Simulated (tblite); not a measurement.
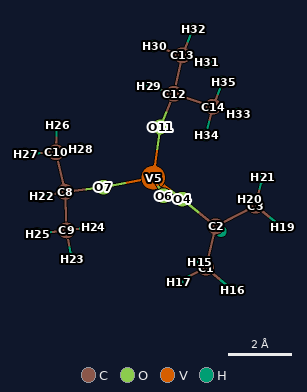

C9H21O4V, before the relaxation. A ball-and-stick model, seen at a tilt.

Computed with tblite, GFN2-xTB geometry optimisation, gas phase.

```xyz
35

C    -3.1572   -1.6093    0.0042
C    -1.9037   -2.2212   -0.6061
C    -1.1985   -3.1511    0.4203
O    -1.0287   -1.2119   -0.9658
V    -0.2412    0.0843   -0.3293
O    -0.6907    0.3564    1.0899
O    -0.5776    1.3902   -1.2963
C    -0.6700    2.7646   -1.2095
C    -1.8112    3.1428   -0.2636
C     0.6590    3.3145   -0.7056
O     1.3782   -0.1607   -0.3165
C     2.4987   -0.2737    0.4824
C     3.6425   -0.9192   -0.2961
C     2.1597   -1.0778    1.7353
H    -2.8795   -0.9902    0.8675
H    -3.8682   -2.3780    0.3261
H    -3.6416   -0.9593   -0.7302
H    -2.1638   -2.8100   -1.5023
H    -1.8847   -3.9271    0.7565
H    -0.8880   -2.5390    1.2752
H    -0.3347   -3.5993   -0.0357
H    -0.8838    3.1604   -2.2244
H    -2.7586    2.7947   -0.6481
H    -1.6403    2.6614    0.6994
H    -1.8640    4.2293   -0.1379
H     1.4563    2.9866   -1.3650
H     0.6476    4.4066   -0.6778
H     0.8429    2.9168    0.2951
H     2.8114    0.7513    0.7841
H     3.8921   -0.3140   -1.1695
H     3.3493   -1.9086   -0.6431
H     4.5283   -1.0089    0.3217
H     1.8708   -2.0889    1.4476
H     1.3113   -0.6009    2.2393
H     3.0036   -1.1131    2.4161
```

What does the optimiser find from here?

The largest move after the best rigid fit is that of H27, 0.87 Å. Largest moves by element: H 0.87 Å, C 0.63 Å, O 0.24 Å, V 0.22 Å. Near-neighbour distances that change, for instance: C3–V5 3.456 → 3.398 Å, C2–C3 1.554 → 1.534 Å, C3–H21 1.075 → 1.090 Å, C1–C2 1.523 → 1.533 Å. Among the angles between lasting bonds that change: V5–O11–C12 145.0° → 149.4°. Among other motions, groups turn about V5–O7 by about 20°. Over 142 geometry steps the energy falls by 0.059 eV.

Step by step:

```tsv
step	E − E(0), eV
0	0.0000
1	-0.0217
2	-0.0237
3	-0.0253
4	-0.0257
5	-0.0259
6	-0.0261
7	-0.0262
8	-0.0263
9	-0.0264
10	-0.0265
17	-0.0285
24	-0.0312
31	-0.0324
38	-0.0334
45	-0.0350
52	-0.0382
59	-0.0408
66	-0.0430
73	-0.0457
79	-0.0483
86	-0.0503
93	-0.0516
100	-0.0540
107	-0.0558
114	-0.0566
121	-0.0571
128	-0.0576
135	-0.0583
142	-0.0587
```

Final geometry:

```xyz
35

C    -3.1146   -1.3389   -0.2123
C    -1.8269   -2.0934   -0.5646
C    -1.3127   -2.8841    0.6452
O    -0.8620   -1.1875   -0.9568
V    -0.0218    0.0978   -0.3499
O    -0.4604    0.3643    1.0810
O    -0.3421    1.4273   -1.2775
C    -0.7009    2.7492   -1.1107
C    -2.1120    2.8237   -0.5156
C     0.3187    3.4281   -0.1866
O     1.5854   -0.1985   -0.3817
C     2.7673   -0.4013    0.2950
C     3.6638   -1.3703   -0.4876
C     2.4672   -0.9351    1.7006
H    -2.8845   -0.6274    0.5832
H    -3.8885   -2.0269    0.1185
H    -3.4683   -0.7911   -1.0850
H    -2.0213   -2.7866   -1.4057
H    -2.0725   -3.5709    1.0090
H    -1.0503   -2.1696    1.4287
H    -0.4230   -3.4478    0.3663
H    -0.6895    3.2448   -2.1005
H    -2.8291    2.3865   -1.2089
H    -2.1196    2.2479    0.4120
H    -2.3913    3.8545   -0.3133
H     1.3128    3.3611   -0.6289
H     0.0662    4.4737   -0.0285
H     0.3213    2.8962    0.7681
H     3.2825    0.5765    0.3846
H     3.8813   -0.9645   -1.4734
H     3.1470   -2.3210   -0.6090
H     4.5975   -1.5348    0.0433
H     2.0470   -1.9381    1.6232
H     1.7290   -0.2827    2.1708
H     3.3701   -0.9638    2.3051
```

After the run, drawn alike:

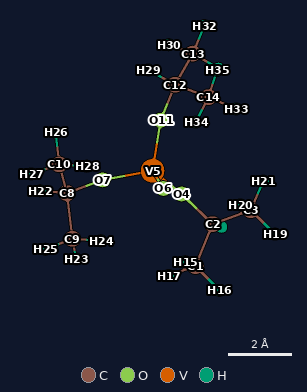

The GFN2-xTB geometry optimisation behind this (35 atoms in its input) needed 2.6 s on 2 threads of AMD EPYC 9R14, with a peak memory of 0.19 GiB. The host was shared with other jobs, which can slow a run.
